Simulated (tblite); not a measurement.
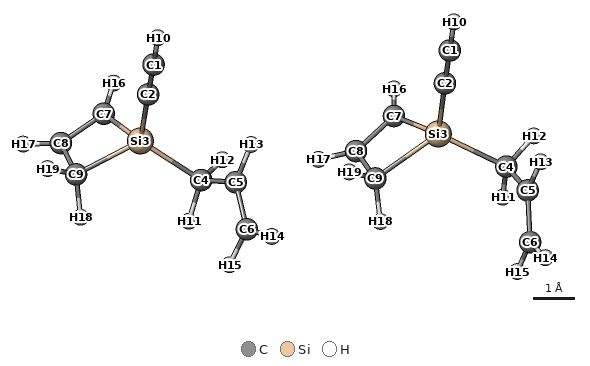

Two geometries of C$_{8}$H$_{10}$Si, drawn at one scale. One is the start of a relaxation, the other its converged end. A ball-and-stick model, seen from a free direction.

Level of theory: tblite, GFN2-xTB geometry optimisation, gas phase. 

Q: Which one is relaxed?

A: The right one is the relaxed one. The largest move after the best rigid fit is that of H11, 0.89 Å. By element the largest moves are H 0.89 Å, C 0.47 Å, Si 0.19 Å. Among the contacts that change: Si3–C9 1.812 → 1.931 Å, Si3–C7 1.811 → 1.894 Å, Si3–C4 1.848 → 1.911 Å, C8–C9 1.459 → 1.504 Å. Among the angles between lasting bonds that change: Si3–C9–H18 111.5° → 118.0°, C4–C5–C6 118.2° → 124.6°, Si3–C7–H16 132.7° → 138.8°. Groups turn about Si3–C4 by about 35°. After 155 geometry steps the energy has fallen by 68.9 kJ/mol.

Cost: the GFN2-xTB geometry optimisation behind this (19 atoms in its input) needed 2 s of wall time on one thread of Arm Neoverse N1, with a peak memory of 0.18 GiB. The host was shared, so the time is rough.
